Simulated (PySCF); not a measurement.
**SiF4: geometry relaxation**

SiF4, SMILES F[Si](F)(F)F, computed with HF/def2-mTZVP, RHF, sfX2C (PySCF 2.14.0).

The geometry comes from this level: PBE0-D4/def2-TZVP. Figures and captions count atoms from 1; the log counts them from 0 in places.

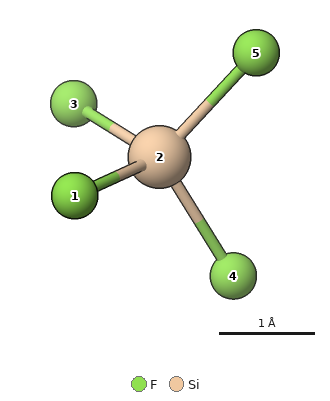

The starting structure (ball-and-stick view, seen at a tilt; atoms are numbered from 1 in the order of the input).

## Input file (input.py)
```python
# F[Si](F)(F)F
from pyscf import gto, scf
from pyscf.geomopt.geometric_solver import kernel as optimise

mol = gto.Mole()
mol.atom = '''
F      0.270609    -1.496531     2.529323
Si     0.000000     0.000000     0.000000
F     -1.978732     2.162640     0.343458
F     -0.901834    -1.828896    -2.133576
F      2.609957     1.162786    -0.739204
'''
mol.unit = 'bohr'
mol.max_memory = 1860
mol.spin = 0
mol.basis = 'def2-mtzvp'
mol.verbose = 3
mol.build()

mf = scf.RHF(mol)
mf = mf.sfx2c1e()
mf = mf.density_fit(auxbasis='cc-pvqz-jkfit')
converged, mol_eq = optimise(mf, maxsteps=50, convergence_set='GAU_TIGHT')
print('converged:', converged)
print(mol_eq.tostring())

mf.reset(mol_eq)
mol = mol_eq
mf.kernel()
e_final = mf.e_tot
print('E = %.10f Eh' % e_final)
```

Hardware: 1 thread of Intel Xeon @ 2.50GHz (Skylake/Cascade Lake), 189 GiB of memory available, shared host.

Run as:
```bash
OMP_NUM_THREADS=1 python input.py
```

## Output
```
#|     Arguments passed to driver run_optimizer():      |#
convergence_set           GAU_TIGHT
customengine              <pyscf.geomopt.geometric_solver.PySCFEngine object>
maxiter                   50
----------------------------------------------------------
Custom engine selected.
Bonds will be generated from interatomic distances less than 1.20 times sum of covalent radii
15 internal coordinates being used (instead of 15 Cartesians)
Internal coordinate system (atoms numbered from 1):
Distance 1-2
Distance 2-3
Distance 2-4
Distance 2-5
Angle 1-2-3
Angle 1-2-4
Angle 1-2-5
Angle 3-2-4
Angle 3-2-5
Angle 4-2-5
Translation-X 1-5
Translation-Y 1-5
Translation-Z 1-5
Rotation-A 1-5
Rotation-B 1-5
Rotation-C 1-5
<class 'geometric.internal.Distance'> : 4
<class 'geometric.internal.Angle'> : 6
<class 'geometric.internal.TranslationX'> : 1
<class 'geometric.internal.TranslationY'> : 1
<class 'geometric.internal.TranslationZ'> : 1
<class 'geometric.internal.RotationA'> : 1
<class 'geometric.internal.RotationB'> : 1
<class 'geometric.internal.RotationC'> : 1
> ===== Optimization Info: ====
> Job type: Energy minimization
> Maximum number of optimization cycles: 50
> Initial / maximum trust radius (Angstrom): 0.100 / 0.300
> Convergence Criteria:
> Will converge when all 5 criteria are reached:
>  |Delta-E| < 1.00e-06
>  RMS-Grad  < 1.00e-05
>  Max-Grad  < 1.50e-05
>  RMS-Disp  < 4.00e-05
>  Max-Disp  < 6.00e-05
> === End Optimization Info ===

Geometry optimization cycle 1
Cartesian coordinates (Angstrom)
 Atom        New coordinates             dX        dY        dZ
   F   0.143200  -0.791930   1.338460    0.000000  0.000000  0.000000
  Si   0.000000   0.000000   0.000000    0.000000  0.000000  0.000000
   F  -1.047100   1.144420   0.181750    0.000000  0.000000  0.000000
   F  -0.477230  -0.967810  -1.129040    0.000000  0.000000  0.000000
   F   1.381130   0.615320  -0.391170    0.000000  0.000000  0.000000
converged SCF energy = -688.016463268821
--------------- DFsfX2C1eRHF_Scanner gradients ---------------
         x                y                z
0 F     0.0014472899    -0.0080111705     0.0135426780
1 Si    -0.0000012062    -0.0000031143     0.0000006030
2 F    -0.0105968844     0.0115801742     0.0018413855
3 F    -0.0048267391    -0.0097916150    -0.0114241412
4 F     0.0139775399     0.0062257256    -0.0039605254
----------------------------------------------
cycle 1: E = -688.016463269  dE = -688.016  norm(grad) = 0.0316064
Step    0 : Gradient = 1.413e-02/1.581e-02 (rms/max) Energy = -688.0164632688
Hessian Eigenvalues: 5.00000e-02 5.00000e-02 5.00000e-02 ... 5.93814e-01 5.93823e-01 5.93824e-01

Geometry optimization cycle 2
Cartesian coordinates (Angstrom)
 Atom        New coordinates             dX        dY        dZ
   F   0.141919  -0.784797   1.326388   -0.001282  0.007133 -0.012072
  Si  -0.000000  -0.000001   0.000000   -0.000000 -0.000001  0.000000
   F  -1.037653   1.134105   0.180098    0.009447 -0.010315 -0.001652
   F  -0.472938  -0.959086  -1.118855    0.004292  0.008724  0.010185
   F   1.368672   0.609779  -0.387631   -0.012458 -0.005541  0.003539
converged SCF energy = -688.017448713818
--------------- DFsfX2C1eRHF_Scanner gradients ---------------
         x                y                z
0 F     0.0002317452    -0.0012837899     0.0021712670
1 Si    -0.0000004346    -0.0000011306     0.0000002257
2 F    -0.0016988184     0.0018564176     0.0002956482
3 F    -0.0007732936    -0.0015694101    -0.0018317527
4 F     0.0022408015     0.0009979130    -0.0006353882
----------------------------------------------
cycle 2: E = -688.017448714  dE = -0.000985445  norm(grad) = 0.00506685
Step    1 : Displace = 1.260e-02/1.409e-02 (rms/max) Trust = 1.000e-01 (=) Grad = 2.266e-03/2.534e-03 (rms/max) E (change) = -688.0174487138 (-9.854e-04) Quality = 1.172
Hessian Eigenvalues: 5.00000e-02 5.00000e-02 5.00000e-02 ... 5.93812e-01 5.93818e-01 5.93824e-01

Geometry optimization cycle 3
Cartesian coordinates (Angstrom)
 Atom        New coordinates             dX        dY        dZ
   F   0.141676  -0.783438   1.324081   -0.000243  0.001359 -0.002307
  Si  -0.000000  -0.000000   0.000000    0.000000  0.000001 -0.000000
   F  -1.035849   1.132136   0.179779    0.001804 -0.001968 -0.000319
   F  -0.472121  -0.957422  -1.116907    0.000816  0.001664  0.001948
   F   1.366295   0.608723  -0.386952   -0.002378 -0.001056  0.000679
converged SCF energy = -688.017473273562
--------------- DFsfX2C1eRHF_Scanner gradients ---------------
         x                y                z
0 F    -0.0000114642     0.0000626919    -0.0001056018
1 Si    -0.0000000470    -0.0000001216     0.0000000235
2 F     0.0000825718    -0.0000903780    -0.0000141149
3 F     0.0000378791     0.0000764842     0.0000890350
4 F    -0.0001089398    -0.0000486765     0.0000306581
----------------------------------------------
cycle 3: E = -688.017473274  dE = -2.45597e-05  norm(grad) = 0.000246552
Step    2 : Displace = 2.405e-03/2.689e-03 (rms/max) Trust = 1.414e-01 (+) Grad = 1.103e-04/1.233e-04 (rms/max) E (change) = -688.0174732736 (-2.456e-05) Quality = 0.954
Hessian Eigenvalues: 5.00000e-02 5.00000e-02 5.00000e-02 ... 5.93812e-01 5.93818e-01 5.93824e-01

Geometry optimization cycle 4
Cartesian coordinates (Angstrom)
 Atom        New coordinates             dX        dY        dZ
   F   0.141688  -0.783502   1.324187    0.000012 -0.000064  0.000106
  Si  -0.000000  -0.000000   0.000000   -0.000000 -0.000000  0.000000
   F  -1.035933   1.132228   0.179792   -0.000083  0.000092  0.000013
   F  -0.472161  -0.957500  -1.116997   -0.000039 -0.000078 -0.000090
   F   1.366405   0.608773  -0.386982    0.000110  0.000050 -0.000030
converged SCF energy = -688.017473331227
--------------- DFsfX2C1eRHF_Scanner gradients ---------------
         x                y                z
0 F     0.0000000588    -0.0000006024     0.0000011756
1 Si    -0.0000000186    -0.0000000482     0.0000000097
2 F    -0.0000009206     0.0000009598     0.0000002495
3 F    -0.0000003221    -0.0000007909    -0.0000010113
4 F     0.0000012024     0.0000004816    -0.0000004235
----------------------------------------------
cycle 4: E = -688.017473331  dE = -5.76654e-08  norm(grad) = 2.68161e-06
Step    3 : Displace = 1.116e-04/1.248e-04 (rms/max) Trust = 2.000e-01 (+) Grad = 1.199e-06/1.363e-06 (rms/max) E (change) = -688.0174733312 (-5.767e-08) Quality = 0.992
Hessian Eigenvalues: 5.00000e-02 5.00000e-02 5.00000e-02 ... 5.93812e-01 5.93818e-01 5.93824e-01

Geometry optimization cycle 5
Cartesian coordinates (Angstrom)
 Atom        New coordinates             dX        dY        dZ
   F   0.141689  -0.783502   1.324186    0.000000  0.000000 -0.000001
  Si  -0.000000  -0.000000   0.000000    0.000000  0.000000 -0.000000
   F  -1.035932   1.132227   0.179792    0.000001 -0.000001 -0.000001
   F  -0.472161  -0.957499  -1.116995   -0.000000  0.000001  0.000001
   F   1.366404   0.608773  -0.386981   -0.000001 -0.000000  0.000001
converged SCF energy = -688.017473331191
--------------- DFsfX2C1eRHF_Scanner gradients ---------------
         x                y                z
0 F    -0.0000000626     0.0000002370    -0.0000003417
1 Si    -0.0000000054    -0.0000000141     0.0000000028
2 F     0.0000002671    -0.0000003110    -0.0000000119
3 F     0.0000001587     0.0000002689     0.0000002811
4 F    -0.0000003578    -0.0000001808     0.0000000697
----------------------------------------------
cycle 5: E = -688.017473331  dE = 3.5925e-11  norm(grad) = 8.29071e-07
```

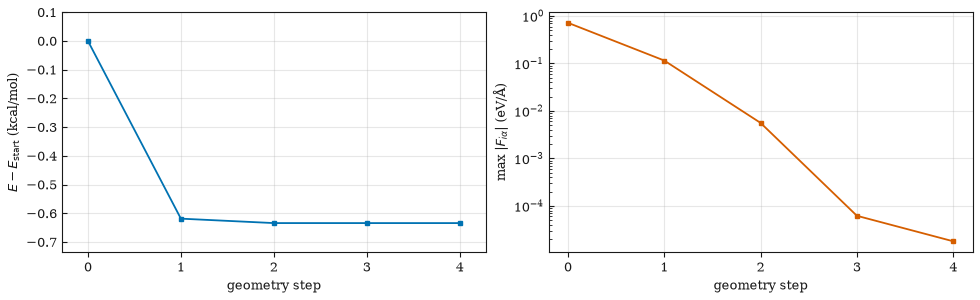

Progress of the relaxation, step by step (steps are counted from 0).

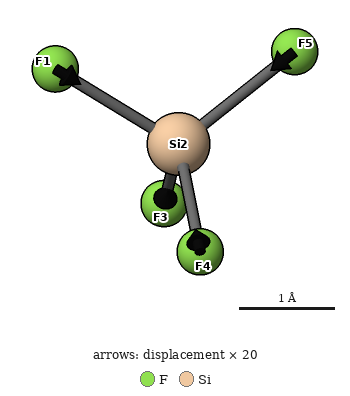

The starting structure with the displacements as black arrows, magnified 20 times (ball-and-stick view, seen at a tilt). The two geometries are laid on each other by the best rigid fit. The energy falls by 0.63 kcal/mol in 4 geometry steps. The largest force component goes from 0.72 to under 0.0001 eV/Å. The largest moves after the best rigid fit, 0.017 Å, are those of F1, F3, F4 and F5. Si stays in place. Among the contacts that change: F1–Si2 1.562 → 1.545 Å. (Atoms are counted from 1 in the order of the input.)

```
Step    4 : Displace = 1.311e-06/1.467e-06 (rms/max) Trust = 2.828e-01 (+) Grad = 3.708e-07/4.205e-07 (rms/max) E (change) = -688.0174733312 (+3.593e-11) Quality = -5.142
Hessian Eigenvalues: 5.00000e-02 5.00000e-02 5.00000e-02 ... 5.93812e-01 5.93818e-01 5.93824e-01
Converged! =D

converged: True
F           0.14168856       -0.78350217        1.32418561
Si         -0.00000000       -0.00000011        0.00000011
F          -1.03593156        1.13222745        0.17979161
F          -0.47216062       -0.95749884       -1.11699538
F           1.36640362        0.60877314       -0.38698141
converged SCF energy = -688.01747333119
E = -688.0174733312 Eh
```

## Trajectory as extended XYZ (Å, eV, eV/Å), 5 frames, from step=0 to step=4
```
5
Properties=species:S:1:pos:R:3:forces:R:3 step=0 energy=-18721.88173
F     0.1432   -0.7919    1.3385   -0.0744   0.4120  -0.6964
Si    0.0000    0.0000    0.0000    0.0001   0.0002   0.0000
F    -1.0471    1.1444    0.1817    0.5449  -0.5955  -0.0947
F    -0.4772   -0.9678   -1.1290    0.2482   0.5035   0.5875
F     1.3811    0.6153   -0.3912   -0.7188  -0.3201   0.2037
5
Properties=species:S:1:pos:R:3:forces:R:3 step=1 energy=-18721.90854
F     0.1419   -0.7848    1.3264   -0.0119   0.0660  -0.1117
Si    0.0000    0.0000    0.0000    0.0000   0.0001   0.0000
F    -1.0377    1.1341    0.1801    0.0874  -0.0955  -0.0152
F    -0.4729   -0.9591   -1.1189    0.0398   0.0807   0.0942
F     1.3687    0.6098   -0.3876   -0.1152  -0.0513   0.0327
5
Properties=species:S:1:pos:R:3:forces:R:3 step=2 energy=-18721.90921
F     0.1417   -0.7834    1.3241    0.0006  -0.0032   0.0054
Si    0.0000    0.0000    0.0000    0.0000   0.0000   0.0000
F    -1.0358    1.1321    0.1798   -0.0042   0.0046   0.0007
F    -0.4721   -0.9574   -1.1169   -0.0019  -0.0039  -0.0046
F     1.3663    0.6087   -0.3870    0.0056   0.0025  -0.0016
5
Properties=species:S:1:pos:R:3:forces:R:3 step=3 energy=-18721.90921
F     0.1417   -0.7835    1.3242    0.0000   0.0000  -0.0001
Si    0.0000    0.0000    0.0000    0.0000   0.0000   0.0000
F    -1.0359    1.1322    0.1798    0.0000   0.0000   0.0000
F    -0.4722   -0.9575   -1.1170    0.0000   0.0000   0.0001
F     1.3664    0.6088   -0.3870   -0.0001   0.0000   0.0000
5
Properties=species:S:1:pos:R:3:forces:R:3 step=4 energy=-18721.90921
F     0.1417   -0.7835    1.3242    0.0000   0.0000   0.0000
Si    0.0000    0.0000    0.0000    0.0000   0.0000   0.0000
F    -1.0359    1.1322    0.1798    0.0000   0.0000   0.0000
F    -0.4722   -0.9575   -1.1170    0.0000   0.0000   0.0000
F     1.3664    0.6088   -0.3870    0.0000   0.0000   0.0000
```

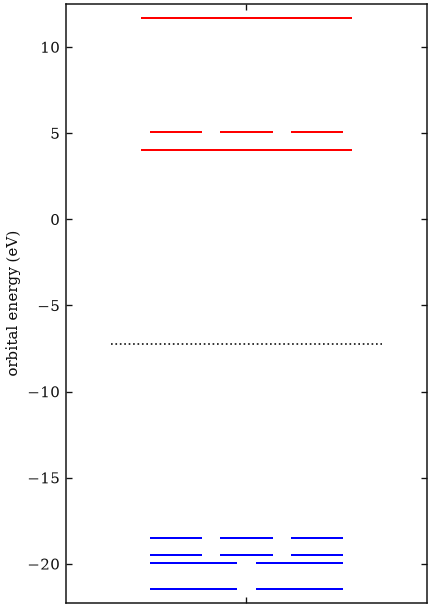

Orbital energies near the frontier; the dotted line parts filled from empty levels, and levels within 0.02 eV of each other stand side by side. Highest filled −18.49 eV, lowest empty 4.00 eV, 22.49 eV apart.

## Key numbers

- outcome: converged
- total energy: −688.017473 hartree
- basis functions: 98
- HOMO: −18.49 eV
- LUMO: 4.00 eV
- dipole moment: 0.00 D
- wall time: 29 s
- peak memory: 0.26 GiB
